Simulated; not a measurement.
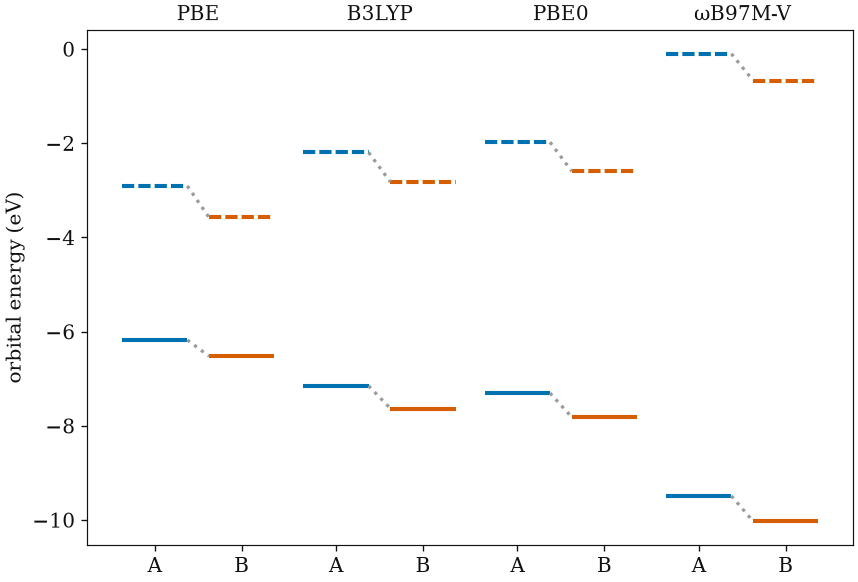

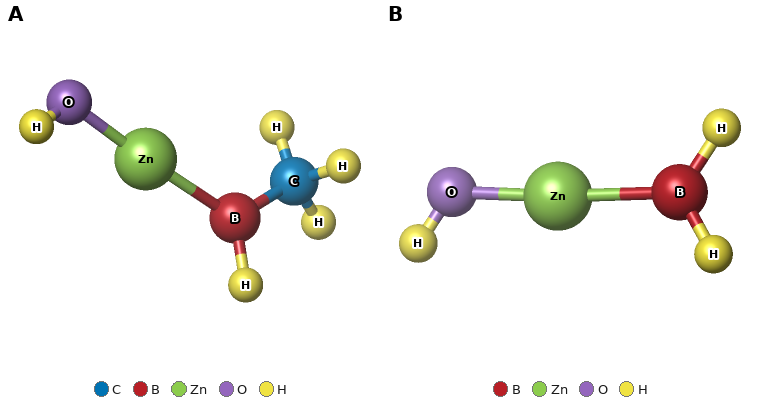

One change: A, CH₅BOZn (SMILES C[BH][Zn][OH]), becomes B, ZnBH₃O (SMILES [BH2][Zn][OH]). CH₃ on B is replaced by H. HOMO (solid) and LUMO (dashed) computed in def2-TZVPP at PBE0-D4/def2-TZVP geometries, both minima by their frequencies, gas phase.

What does the change do to HOMO and LUMO?

PBE: the HOMO falls by 0.34 eV, the LUMO falls by 0.67 eV, and the separation goes from 3.27 to 2.94 eV. B3LYP: the HOMO falls by 0.48 eV, the LUMO falls by 0.63 eV, and the separation goes from 4.96 to 4.81 eV. PBE0: the HOMO falls by 0.51 eV, the LUMO falls by 0.62 eV, and the separation goes from 5.33 to 5.22 eV. ωB97M-V: the HOMO falls by 0.54 eV, the LUMO falls by 0.57 eV, and the separation goes from 9.39 to 9.36 eV.

Do the functionals agree on the effect?

They agree on the direction for both levels; the HOMO shift lies between −0.54 and −0.34 eV and the LUMO shift between −0.67 and −0.57 eV, while the separations themselves differ by up to 6.4 eV between functionals.

Caveats: one conformer of each flexible molecule.
